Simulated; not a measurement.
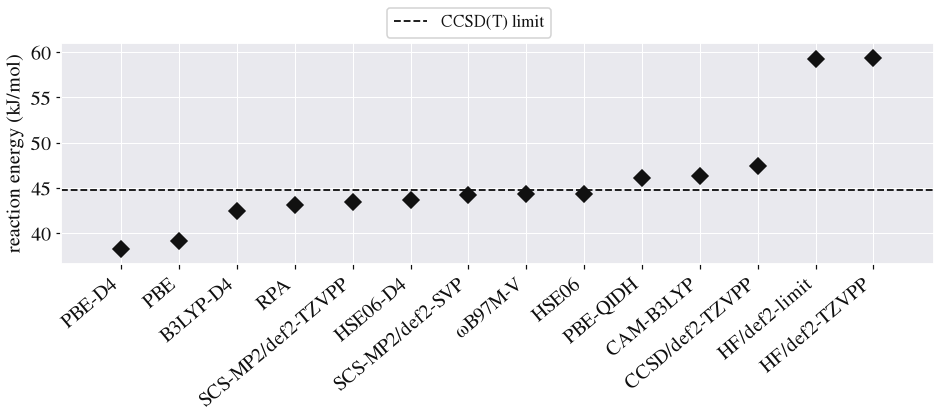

Electronic reaction energy of SiHOCl₂F (O[Si](F)(Cl)Cl) + CH₃AlClFO (C[O][Al]([F])[Cl]) → SiCl₃F (F[Si](Cl)(Cl)Cl) + CH₄AlFO₂ (C[O][Al]([OH])[F]) (SMILES in brackets) at several levels (functionals in def2-TZVPP unless a basis is named), isolated molecules at PBE0-D4 triple-zeta geometries, minima by their frequencies, no zero-point or thermal terms. The line is frozen-core CCSD(T) at the basis limit (MP2 extrapolated from triple and quadruple zeta, plus CCSD(T) less MP2 in a smaller set). RPA and PBE-QIDH hold a correlation term that converges slowly with the basis, so part of the distance to the limit is basis error. No dispersion term is added to PBE, HSE06, PBE-QIDH and CAM-B3LYP. The distance of SCS-MP2/def2-TZVPP, SCS-MP2/def2-SVP and CCSD/def2-TZVPP to the limit includes basis error.

**What range do the values span, the line included?**

From 38.2 kJ/mol (PBE-D4) to 59.3 kJ/mol (HF/def2-TZVPP).

**Give the values.**

```csv
level,kJ/mol,less CCSD(T) limit
PBE-D4,38.2,−6.5
PBE,39.2,−5.6
B3LYP-D4,42.5,−2.2
RPA,43.1,−1.6
SCS-MP2/def2-TZVPP,43.4,−1.3
HSE06-D4,43.6,−1.1
SCS-MP2/def2-SVP,44.2,−0.5
ωB97M-V,44.3,−0.4
HSE06,44.4,−0.3
PBE-QIDH,46.1,1.4
CAM-B3LYP,46.3,1.6
CCSD/def2-TZVPP,47.4,2.7
HF/def2-limit,59.2,14.5
HF/def2-TZVPP,59.3,14.6
CCSD(T) limit,44.7,0.0
```

Caveats: one conformer of each flexible molecule.
